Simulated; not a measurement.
**Run report: MoS₂, geometry relaxation (part 1 of 3)**

- system: MoS₂ (R3m, 3 atoms in the cell)
- method: DFT, r2SCAN+rVV10, plane waves, PAW, no spin polarisation

The structure was built on a prototype by a generator. The geometry comes from this level: pbe-d3bj.

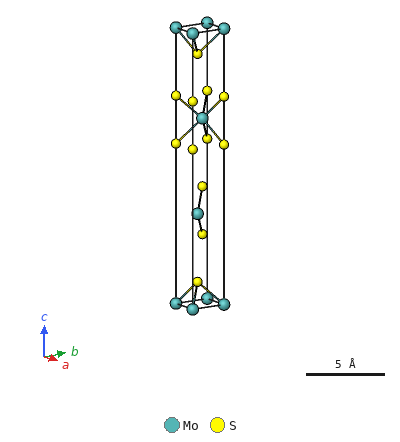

*The starting structure (ball-and-stick view of the cell 3 times as large as that of the calculation, set on its symmetry axes, seen slightly off an axis). An atom can appear more than once, as a periodic image.*

Near neighbours in the periodic cell (some may lie outside the picture): Mo has 6 S at 2.40 Å; S has 3 Mo at 2.40 Å.

**The input**
```yaml
crystal:
  lattice:
    - [1.5766356059, 0.9102709915, 5.9979196666]
    - [-1.5766356059, 0.9102709915, 5.9979196666]
    - [0.0, -1.820541983, 5.9979196666]
  atoms:
    - { symbol: Mo, position: [-2.77155e-05, -2.77155e-05, -2.77155e-05] }
    - { symbol: S, position: [0.4202366321, 0.4202366321, 0.4202366321] }
    - { symbol: S, position: [0.2464577501, 0.2464577501, 0.2464577501] }
kpoints:
  mp_grid: { grid: [8, 8, 8] }
hamiltonian:
  xc: r2scan
  dispersion: rvv10
scf:
  occupations: { method: fermi_dirac, width: 0.02 }
relax:
  f_tol: 0.005
  cell: {}
output:
  write_density: true
  write_potential: true
  elf: true
  volumetric_format: npy
```

Machine: 2 threads of Arm Neoverse V1, 24 GiB of memory available, shared host.

Launch command:
```bash
dft run input.yaml --threads 2 --pin off --max-ram 2211MiB --backend cpu --events-out ev --progress --plain --runs-dir out
```

**The program's output**
```
basis.fft_grid_basis auto: the FFT boxes are laid along the combinations [[1, -1, 0], [0, 1, 0], [0, -1, 1]] of the cell's own vectors, 3.153, 6.268 and 3.153 Å long. The dense box has 27×54×27 points. Along the cell's own vectors, as sized, it would have 54×54×54, 4.00 times as many. Of the 6 symmetry operations that the crystal satisfies within crystal.symmetry.tolerance (time reversal apart; of a slab, those that keep its plane) the dense box along the cell's own vectors carries 6, and the one as laid loses 4 of those. basis.fft_grid_basis: typed keeps the cell's own vectors: state it where this run's energies or levels are differenced outside the engine with another run's, or held beside a run that keeps those vectors. Those combinations have planes normal to reciprocal vector 3, as the cell's own vectors have. Each planar average written beside output.write_density, output.write_potential has a row for each plane of the box: 27. The volumetric files lie along those combinations, not along the cell's own vectors: a cube or XSF file states them, and fields.json those of NumPy files.
Engine: dft, aarch64-unknown-linux-gnu
Pseudopotentials: kind: paw
Pseudopotential: Mo, paw, valence charge 14, recommended cutoff 500 eV (meta_gga), Mo.paw
Pseudopotential: S, paw, valence charge 6, recommended cutoff 500 eV (meta_gga), S.paw
Functional definition: r2SCAN+rVV10
  parameter k0 = 0.174
  parameter k1 = 0.065
  parameter a1 = 4.9479
  exchange = r2scan_x(k0 = k0, k1 = k1, a1 = a1)
  correlation = r2scan_c + rvv10(11.95, 0.0093)
Crystal: 3 atoms, lattice volume = 51.648 Å³
Basis set: ecut = 500 eV, 1293 PW (Γ), FFT grids on a1−a2, a2, −a2+a3, exchange–correlation on 108×216×108 points (64 copies of the dense FFT grid, shifted against one another)
Bands: 17, of which v1, the nominal top of the filled ones, is band 13 counted from 1 (12 counted from 0)
Symmetry: 6 space group operations
Space group: R3m (ITA 160), of the structure as read, at distance tolerance 3.7e-5 Å
k-points: 65 of 512 (time reversal used)
Non-local potential: Mo, projectors of the file, l = 0: 3, l = 1: 2, l = 2: 2, l = 3: 1
Non-local potential: S, projectors of the file, l = 0: 2, l = 1: 2, l = 2: 2
PAW form: soft (Blöchl's): semilocal exchange-correlation on the pseudo side does not see the compensation charge
rVV10 density: all electrons in the spheres
PAW frozen core: Mo, regenerated for the run's functional (the file was generated under x = pbe(κ = 0.804, μ = 0.2195149727645171), c = pbe(β = 0.06672455060314922))
PAW frozen core: S, regenerated for the run's functional (the file was generated under x = pbe(κ = 0.804, μ = 0.2195149727645171), c = pbe(β = 0.06672455060314922))
PAW one-centre angular grid: Mo, 590 points (default); XC on 160 Gauss nodes
PAW one-centre angular grid: S, 302 points (default); XC on 160 Gauss nodes
Initial density: superposition of atomic densities (neutral atoms: chi_scale 0, normalization atom), corrected by the library's trained network
Initial wavefunctions: pseudopotential atomic-orbital guess
Functional: x = r2scan, c = r2scan + rvv10(b = 11.95, C = 0.0093); τ floored in thin density (d = 2e-4 eV/Å³)
SCF iter   1: F=—  HF=-6779.538973 eV  |F-HF|=—  |Δ(HF+E_count)|=         —  Δρ=1.11e-2  dr2=9.60e-2  dr2_τ=5.14e-2  ethr=1.77e-3  ⟨swp⟩=6.0  Hψ=6224  notcnv=0
preconditioner: auto → none  [insulator: Δε(μ)=0.959 eV  Ē_g=8.722 eV  σ=0.020 eV  W_gap=1.00  n_scr=16 (ndim 8)  ℏωp=21.9 eV  f_vac=0.007  D(μ)=0.00/eV (n_scr^D=0)  ε∞_Penn≈7.3]
SCF iter   2: F=—  HF=-6779.631100 eV  |F-HF|=—  |Δ(HF+E_count)|=   9.21e-2  Δρ=1.56e-2  dr2=3.78e-1  dr2_τ=2.35e-2  ethr=3.69e-4  ⟨swp⟩=4.0  Hψ=2846  notcnv=0  recentre
SCF iter   3: F=—  HF=-6779.577047 eV  |F-HF|=—  |Δ(HF+E_count)|=   5.41e-2  Δρ=6.03e-3  dr2=1.25e-2  dr2_τ=5.02e-4  ethr=3.69e-4  ⟨swp⟩=3.0  Hψ=1962  notcnv=0
SCF iter   4: F=—  HF=-6779.580065 eV  |F-HF|=—  |Δ(HF+E_count)|=   3.02e-3  Δρ=7.77e-4  dr2=1.86e-4  dr2_τ=6.37e-5  ethr=4.80e-5  ⟨swp⟩=2.6  Hψ=2326  notcnv=0
SCF iter   5: F=—  HF=-6779.580157 eV  |F-HF|=—  |Δ(HF+E_count)|=   9.21e-5  Δρ=2.18e-4  dr2=1.01e-5  dr2_τ=3.69e-6  ethr=7.16e-7  ⟨swp⟩=2.1  Hψ=1690  notcnv=0
SCF iter   6: F=—  HF=-6779.580168 eV  |F-HF|=—  |Δ(HF+E_count)|=   1.13e-5  Δρ=1.01e-4  dr2=5.43e-6  dr2_τ=3.21e-7  ethr=3.90e-8  ⟨swp⟩=2.3  Hψ=1822  notcnv=0
SCF iter   7: F=—  HF=-6779.580170 eV  |F-HF|=—  |Δ(HF+E_count)|=   1.21e-6  Δρ=5.88e-5  dr2=1.93e-6  dr2_τ=1.17e-7  ethr=2.09e-8  ⟨swp⟩=2.1  Hψ=1594  notcnv=0
SCF iter   8: F=—  HF=-6779.580170 eV  |F-HF|=—  |Δ(HF+E_count)|=   5.14e-7  Δρ=2.67e-5  dr2=3.55e-7  dr2_τ=1.31e-8  ethr=7.42e-9  ⟨swp⟩=2.2  Hψ=1608  notcnv=0
SCF iter   9: F=-6779.580170 eV  HF=-6779.580170 eV  |F-HF|=4.90e-9  |Δ(HF+E_count)|=   1.68e-7  Δρ=6.04e-6  dr2=1.51e-8  dr2_τ=8.18e-10  ethr=3.85e-10  ⟨swp⟩=9.1  Hψ=7265  notcnv=0
SCF 1 converged in 9 iterations: F = -6779.580170 eV  dr2 = 1.51e-8
  greatest PAW one-centre occupation: 0.996 electrons in one spin orbital (limit 2), on the Mo atom at site 0 (counted from 0), in its partial waves of l = 0
relax step   1: F+E_penalty+E_count = -6779.58017038 eV  Δ(F+E_penalty+E_count) = +0.000e0 eV  max|allowed force component| = 1.476e-1 eV/Å  Δτ_max = 0.0000 Å  P = +1.863 GPa  Ω = 51.648 Å³  (9 SCF iters, dr2 threshold 1.00e-7 eV, accepted)
Crystal: 3 atoms, lattice volume = 56.911 Å³
Basis set: ecut = 500 eV, 1439 PW (Γ), FFT grids on a1−a2, a2, −a2+a3, exchange–correlation on 108×216×108 points (64 copies of the dense FFT grid, shifted against one another)
rVV10 density: all electrons in the spheres
Initial density: handed on by an earlier stage of this run
Initial wavefunctions: those handed on with the density
iter 1 solved again at ethr=2.64e-4 eV; its pass at ethr=3.10e-3 eV (dr2=6.85e-2 eV) is discarded
SCF iter   1: F=—  HF=-6779.139051 eV  |F-HF|=—  |Δ(HF+E_count)|=         —  Δρ=1.03e-2  dr2=6.95e-2  dr2_τ=2.57e-1  ethr=2.64e-4  ⟨swp⟩=1.1  Hψ=7073  notcnv=0
preconditioner: auto → none  [insulator: Δε(μ)=0.776 eV  Ē_g=8.452 eV  σ=0.020 eV  W_gap=1.00  n_scr=16 (ndim 8)  ℏωp=20.9 eV  f_vac=0.053  D(μ)=0.00/eV (n_scr^D=0)  ε∞_Penn≈7.1]
SCF iter   2: F=—  HF=-6779.545235 eV  |F-HF|=—  |Δ(HF+E_count)|=   4.06e-1  Δρ=7.24e-3  dr2=5.34e-2  dr2_τ=1.38e-3  ethr=2.64e-4  ⟨swp⟩=3.0  Hψ=2335  notcnv=0
SCF iter   3: F=—  HF=-6779.550086 eV  |F-HF|=—  |Δ(HF+E_count)|=   4.85e-3  Δρ=6.88e-3  dr2=6.65e-2  dr2_τ=5.58e-3  ethr=2.05e-4  ⟨swp⟩=2.9  Hψ=1937  notcnv=0
SCF iter   4: F=—  HF=-6779.540544 eV  |F-HF|=—  |Δ(HF+E_count)|=   9.54e-3  Δρ=1.97e-3  dr2=1.27e-3  dr2_τ=1.70e-4  ethr=2.05e-4  ⟨swp⟩=2.0  Hψ=1885  notcnv=0
SCF iter   5: F=—  HF=-6779.540961 eV  |F-HF|=—  |Δ(HF+E_count)|=   4.17e-4  Δρ=4.80e-4  dr2=1.07e-4  dr2_τ=1.07e-5  ethr=4.89e-6  ⟨swp⟩=2.6  Hψ=1782  notcnv=0
SCF iter   6: F=—  HF=-6779.540991 eV  |F-HF|=—  |Δ(HF+E_count)|=   3.01e-5  Δρ=1.50e-4  dr2=2.42e-5  dr2_τ=1.20e-6  ethr=4.12e-7  ⟨swp⟩=2.3  Hψ=1678  notcnv=0
SCF iter   7: F=—  HF=-6779.540988 eV  |F-HF|=—  |Δ(HF+E_count)|=   2.55e-6  Δρ=7.70e-5  dr2=6.10e-6  dr2_τ=3.73e-7  ethr=9.32e-8  ⟨swp⟩=2.0  Hψ=1548  notcnv=0
SCF iter   8: F=-6779.540987 eV  HF=-6779.540987 eV  |F-HF|=7.42e-8  |Δ(HF+E_count)|=   8.41e-7  Δρ=1.86e-5  dr2=1.92e-7  dr2_τ=1.39e-8  ethr=1.15e-9  ⟨swp⟩=8.3  Hψ=8010  notcnv=0
SCF 2 converged in 8 iterations: F = -6779.540987 eV  dr2 = 1.92e-7
  greatest PAW one-centre occupation: 0.997 electrons in one spin orbital (limit 2), on the Mo atom at site 0 (counted from 0), in its partial waves of l = 0
relax step   2: F+E_penalty+E_count = -6779.54098742 eV  Δ(F+E_penalty+E_count) = +3.918e-2 eV  max|allowed force component| = 6.838e-1 eV/Å  Δτ_max = 0.1277 Å  P = -0.556 GPa  Ω = 56.911 Å³  energy of the carried Pulay correction = -1.281e-3 eV  (8 SCF iters, dr2 threshold 3.00e-7 eV, rejected (line search))
Crystal: 3 atoms, lattice volume = 53.747 Å³
Basis set: ecut = 500 eV, 1361 PW (Γ), FFT grids on a1−a2, a2, −a2+a3, exchange–correlation on 108×216×108 points (64 copies of the dense FFT grid, shifted against one another)
rVV10 density: all electrons in the spheres
iter 1 solved again at ethr=1.20e-4 eV; its pass at ethr=3.10e-3 eV (dr2=3.12e-2 eV) is discarded
SCF iter   1: F=—  HF=-6779.567016 eV  |F-HF|=—  |Δ(HF+E_count)|=         —  Δρ=6.40e-3  dr2=3.20e-2  dr2_τ=8.67e-2  ethr=1.20e-4  ⟨swp⟩=1.1  Hψ=7125  notcnv=0
preconditioner: auto → none  [insulator: Δε(μ)=1.042 eV  Ē_g=8.587 eV  σ=0.020 eV  W_gap=1.00  n_scr=16 (ndim 8)  ℏωp=21.5 eV  f_vac=0.009  D(μ)=0.00/eV (n_scr^D=0)  ε∞_Penn≈7.3]
SCF iter   2: F=—  HF=-6779.601910 eV  |F-HF|=—  |Δ(HF+E_count)|=   3.49e-2  Δρ=5.73e-3  dr2=4.64e-2  dr2_τ=1.36e-3  ethr=1.20e-4  ⟨swp⟩=3.0  Hψ=2300  notcnv=0
SCF iter   3: F=—  HF=-6779.598005 eV  |F-HF|=—  |Δ(HF+E_count)|=   3.90e-3  Δρ=3.73e-3  dr2=1.51e-2  dr2_τ=1.60e-3  ethr=1.20e-4  ⟨swp⟩=2.9  Hψ=1922  notcnv=0
SCF iter   4: F=—  HF=-6779.596474 eV  |F-HF|=—  |Δ(HF+E_count)|=   1.53e-3  Δρ=1.70e-3  dr2=1.80e-3  dr2_τ=6.60e-5  ethr=5.81e-5  ⟨swp⟩=2.0  Hψ=1672  notcnv=0
SCF iter   5: F=—  HF=-6779.596488 eV  |F-HF|=—  |Δ(HF+E_count)|=   1.31e-5  Δρ=4.17e-4  dr2=1.12e-4  dr2_τ=3.48e-6  ethr=6.94e-6  ⟨swp⟩=2.4  Hψ=1454  notcnv=0
SCF iter   6: F=—  HF=-6779.596496 eV  |F-HF|=—  |Δ(HF+E_count)|=   8.29e-6  Δρ=1.08e-4  dr2=1.64e-5  dr2_τ=5.75e-7  ethr=4.31e-7  ⟨swp⟩=2.4  Hψ=1564  notcnv=0
SCF iter   7: F=—  HF=-6779.596495 eV  |F-HF|=—  |Δ(HF+E_count)|=   7.96e-7  Δρ=3.97e-5  dr2=1.57e-6  dr2_τ=1.15e-7  ethr=6.32e-8  ⟨swp⟩=2.0  Hψ=1537  notcnv=0
SCF iter   8: F=—  HF=-6779.596495 eV  |F-HF|=—  |Δ(HF+E_count)|=   2.20e-8  Δρ=1.44e-5  dr2=7.88e-8  dr2_τ=4.54e-9  ethr=6.05e-9  ⟨swp⟩=2.4  Hψ=1539  notcnv=0
SCF iter   9: F=—  HF=-6779.596495 eV  |F-HF|=—  |Δ(HF+E_count)|=   2.36e-8  Δρ=2.24e-6  dr2=1.43e-9  dr2_τ=2.45e-10  ethr=3.03e-10  ⟨swp⟩=2.3  Hψ=1732  notcnv=0
SCF iter  10: F=—  HF=-6779.596495 eV  |F-HF|=—  |Δ(HF+E_count)|=   1.21e-9  Δρ=4.60e-7  dr2=6.61e-11  dr2_τ=2.03e-11  ethr=5.50e-12  ⟨swp⟩=2.0  Hψ=1837  notcnv=0
SCF iter  11: F=-6779.596495 eV  HF=-6779.596495 eV  |F-HF|=5.46e-12  |Δ(HF+E_count)|=  5.28e-11  Δρ=1.12e-7  dr2=3.22e-12  dr2_τ=4.57e-13  ethr=1.00e-12  ⟨swp⟩=6.7  Hψ=5332  notcnv=0
SCF 3 converged in 11 iterations: F = -6779.596495 eV  dr2 = 3.22e-12
relax step   3: F+E_penalty+E_count = -6779.59649505 eV  Δ(F+E_penalty+E_count) = -1.632e-2 eV  max|allowed force component| = 1.263e-2 eV/Å  Δτ_max = 0.0479 Å  P = +0.028 GPa  Ω = 53.747 Å³  energy of the carried Pulay correction = -5.262e-4 eV  (11 SCF iters, accepted)
Crystal: 3 atoms, lattice volume = 53.946 Å³
Basis set: ecut = 500 eV, 1373 PW (Γ), FFT grids on a1−a2, a2, −a2+a3, exchange–correlation on 108×216×108 points (64 copies of the dense FFT grid, shifted against one another)
rVV10 density: all electrons in the spheres
iter 1 solved again at ethr=8.76e-7 eV; its pass at ethr=3.10e-3 eV (dr2=2.28e-4 eV) is discarded
SCF iter   1: F=—  HF=-6779.595909 eV  |F-HF|=—  |Δ(HF+E_count)|=         —  Δρ=6.47e-4  dr2=2.22e-4  dr2_τ=9.03e-4  ethr=8.76e-7  ⟨swp⟩=3.8  Hψ=7663  notcnv=0
preconditioner: auto → none  [insulator: Δε(μ)=1.107 eV  Ē_g=8.565 eV  σ=0.020 eV  W_gap=1.00  n_scr=16 (ndim 8)  ℏωp=21.4 eV  f_vac=0.015  D(μ)=0.00/eV (n_scr^D=0)  ε∞_Penn≈7.3]
SCF iter   2: F=—  HF=-6779.596982 eV  |F-HF|=—  |Δ(HF+E_count)|=   1.07e-3  Δρ=5.03e-4  dr2=2.74e-4  dr2_τ=2.38e-5  ethr=8.53e-7  ⟨swp⟩=2.0  Hψ=2198  notcnv=0
SCF iter   3: F=—  HF=-6779.596961 eV  |F-HF|=—  |Δ(HF+E_count)|=   2.09e-5  Δρ=3.47e-4  dr2=1.10e-4  dr2_τ=5.54e-6  ethr=8.53e-7  ⟨swp⟩=2.0  Hψ=1507  notcnv=0
SCF iter   4: F=—  HF=-6779.596955 eV  |F-HF|=—  |Δ(HF+E_count)|=   6.38e-6  Δρ=1.53e-4  dr2=1.16e-5  dr2_τ=5.36e-7  ethr=4.21e-7  ⟨swp⟩=1.0  Hψ=1105  notcnv=0
SCF iter   5: F=—  HF=-6779.596957 eV  |F-HF|=—  |Δ(HF+E_count)|=   1.48e-6  Δρ=4.28e-5  dr2=9.90e-7  dr2_τ=4.02e-8  ethr=4.45e-8  ⟨swp⟩=2.1  Hψ=1493  notcnv=0
SCF iter   6: F=-6779.596957 eV  HF=-6779.596957 eV  |F-HF|=2.25e-8  |Δ(HF+E_count)|=   1.23e-7  Δρ=1.46e-5  dr2=8.10e-8  dr2_τ=5.72e-9  ethr=1.15e-9  ⟨swp⟩=9.8  Hψ=7511  notcnv=0
SCF 4 converged in 6 iterations: F = -6779.596957 eV  dr2 = 8.10e-8
relax step   4: F+E_penalty+E_count = -6779.59695663 eV  Δ(F+E_penalty+E_count) = -4.616e-4 eV  max|allowed force component| = 1.247e-2 eV/Å  Δτ_max = 0.0067 Å  P = +0.061 GPa  Ω = 53.946 Å³  energy of the carried Pulay correction = -5.748e-4 eV  (6 SCF iters, dr2 threshold 3.00e-7 eV, accepted)
Crystal: 3 atoms, lattice volume = 54.122 Å³
Basis set: ecut = 500 eV, 1379 PW (Γ), FFT grids on a1−a2, a2, −a2+a3, exchange–correlation on 108×216×108 points (64 copies of the dense FFT grid, shifted against one another)
rVV10 density: all electrons in the spheres
iter 1 solved again at ethr=1.27e-7 eV; its pass at ethr=3.10e-3 eV (dr2=3.31e-5 eV) is discarded
SCF iter   1: F=—  HF=-6779.596347 eV  |F-HF|=—  |Δ(HF+E_count)|=         —  Δρ=2.43e-4  dr2=3.55e-5  dr2_τ=3.39e-4  ethr=1.27e-7  ⟨swp⟩=3.0  Hψ=7684  notcnv=0
preconditioner: auto → none  [insulator: Δε(μ)=1.122 eV  Ē_g=8.548 eV  σ=0.020 eV  W_gap=1.00  n_scr=16 (ndim 8)  ℏωp=21.4 eV  f_vac=0.015  D(μ)=0.00/eV (n_scr^D=0)  ε∞_Penn≈7.3]
SCF iter   2: F=—  HF=-6779.596766 eV  |F-HF|=—  |Δ(HF+E_count)|=   4.19e-4  Δρ=2.35e-4  dr2=7.32e-5  dr2_τ=2.40e-6  ethr=1.27e-7  ⟨swp⟩=2.2  Hψ=1963  notcnv=0
SCF iter   3: F=—  HF=-6779.596761 eV  |F-HF|=—  |Δ(HF+E_count)|=   5.15e-6  Δρ=1.68e-4  dr2=2.79e-5  dr2_τ=2.79e-6  ethr=1.27e-7  ⟨swp⟩=2.0  Hψ=1555  notcnv=0
SCF iter   4: F=—  HF=-6779.596759 eV  |F-HF|=—  |Δ(HF+E_count)|=   1.84e-6  Δρ=7.82e-5  dr2=5.16e-6  dr2_τ=1.68e-7  ethr=1.07e-7  ⟨swp⟩=1.0  Hψ=1105  notcnv=0
SCF iter   5: F=—  HF=-6779.596759 eV  |F-HF|=—  |Δ(HF+E_count)|=   1.27e-7  Δρ=3.25e-5  dr2=1.54e-6  dr2_τ=5.34e-8  ethr=1.98e-8  ⟨swp⟩=2.4  Hψ=1438  notcnv=0
SCF iter   6: F=-6779.596759 eV  HF=-6779.596759 eV  |F-HF|=2.77e-8  |Δ(HF+E_count)|=   1.93e-7  Δρ=1.23e-5  dr2=7.06e-8  dr2_τ=3.03e-9  ethr=4.89e-10  ⟨swp⟩=7.8  Hψ=7690  notcnv=0
SCF 5 converged in 6 iterations: F = -6779.596759 eV  dr2 = 7.06e-8
relax step   5: F+E_penalty+E_count = -6779.59675887 eV  Δ(F+E_penalty+E_count) = +1.978e-4 eV  max|allowed force component| = 7.330e-2 eV/Å  Δτ_max = 0.0009 Å  P = -0.403 GPa  Ω = 54.122 Å³  energy of the carried Pulay correction = -6.179e-4 eV  (6 SCF iters, dr2 threshold 1.27e-7 eV, rejected (line search))
Crystal: 3 atoms, lattice volume = 54.001 Å³
rVV10 density: all electrons in the spheres
iter 1 solved again at ethr=1.02e-7 eV; its pass at ethr=3.10e-3 eV (dr2=2.65e-5 eV) is discarded
SCF iter   1: F=—  HF=-6779.596835 eV  |F-HF|=—  |Δ(HF+E_count)|=         —  Δρ=1.61e-4  dr2=2.98e-5  dr2_τ=1.52e-4  ethr=1.02e-7  ⟨swp⟩=3.5  Hψ=7329  notcnv=0
preconditioner: auto → none  [insulator: Δε(μ)=1.121 eV  Ē_g=8.568 eV  σ=0.020 eV  W_gap=1.00  n_scr=16 (ndim 8)  ℏωp=21.4 eV  f_vac=0.015  D(μ)=0.00/eV (n_scr^D=0)  ε∞_Penn≈7.3]
SCF iter   2: F=—  HF=-6779.597023 eV  |F-HF|=—  |Δ(HF+E_count)|=   1.88e-4  Δρ=2.69e-4  dr2=1.24e-4  dr2_τ=5.43e-6  ethr=1.02e-7  ⟨swp⟩=2.1  Hψ=1954  notcnv=0  recentre
SCF iter   3: F=—  HF=-6779.597005 eV  |F-HF|=—  |Δ(HF+E_count)|=   1.80e-5  Δρ=8.44e-5  dr2=2.93e-6  dr2_τ=2.78e-7  ethr=1.02e-7  ⟨swp⟩=2.0  Hψ=1552  notcnv=0
SCF iter   4: F=—  HF=-6779.597005 eV  |F-HF|=—  |Δ(HF+E_count)|=   1.05e-7  Δρ=3.78e-5  dr2=1.93e-6  dr2_τ=1.02e-7  ethr=1.13e-8  ⟨swp⟩=2.0  Hψ=1690  notcnv=0
SCF iter   5: F=—  HF=-6779.597005 eV  |F-HF|=—  |Δ(HF+E_count)|=   2.66e-7  Δρ=1.27e-5  dr2=1.31e-7  dr2_τ=6.59e-9  ethr=7.43e-9  ⟨swp⟩=2.3  Hψ=1376  notcnv=0
SCF iter   6: F=—  HF=-6779.597005 eV  |F-HF|=—  |Δ(HF+E_count)|=   5.99e-9  Δρ=7.21e-6  dr2=3.76e-8  dr2_τ=1.80e-9  ethr=5.03e-10  ⟨swp⟩=2.0  Hψ=1567  notcnv=0
SCF iter   7: F=—  HF=-6779.597005 eV  |F-HF|=—  |Δ(HF+E_count)|=   1.04e-9  Δρ=2.27e-6  dr2=3.38e-9  dr2_τ=1.13e-10  ethr=1.44e-10  ⟨swp⟩=2.0  Hψ=1432  notcnv=0
SCF iter   8: F=—  HF=-6779.597005 eV  |F-HF|=—  |Δ(HF+E_count)|=  3.24e-10  Δρ=4.44e-7  dr2=7.78e-11  dr2_τ=3.93e-12  ethr=1.30e-11  ⟨swp⟩=2.7  Hψ=1755  notcnv=0
SCF iter   9: F=-6779.597005 eV  HF=-6779.597005 eV  |F-HF|=0.00e0  |Δ(HF+E_count)|=  5.18e-11  Δρ=6.92e-8  dr2=3.19e-12  dr2_τ=3.69e-13  ethr=1.00e-12  ⟨swp⟩=6.3  Hψ=5238  notcnv=0
SCF 6 converged in 9 iterations: F = -6779.597005 eV  dr2 = 3.19e-12
relax step   6: F+E_penalty+E_count = -6779.59700514 eV  Δ(F+E_penalty+E_count) = -4.852e-5 eV  max|allowed force component| = 1.815e-3 eV/Å  Δτ_max = 0.0013 Å  P = +0.012 GPa  Ω = 54.001 Å³  energy of the carried Pulay correction = -5.884e-4 eV  (9 SCF iters, accepted)
Crystal: 3 atoms, lattice volume = 54.080 Å³
rVV10 density: all electrons in the spheres
iter 1 solved again at ethr=8.80e-8 eV; its pass at ethr=3.10e-3 eV (dr2=2.29e-5 eV) is discarded
```

Cost: the r2SCAN+rVV10 relaxation behind this (3 atoms in its input) took 97 s of wall time on 2 threads of Arm Neoverse V1. The machine was shared with other jobs. The program was a development build.
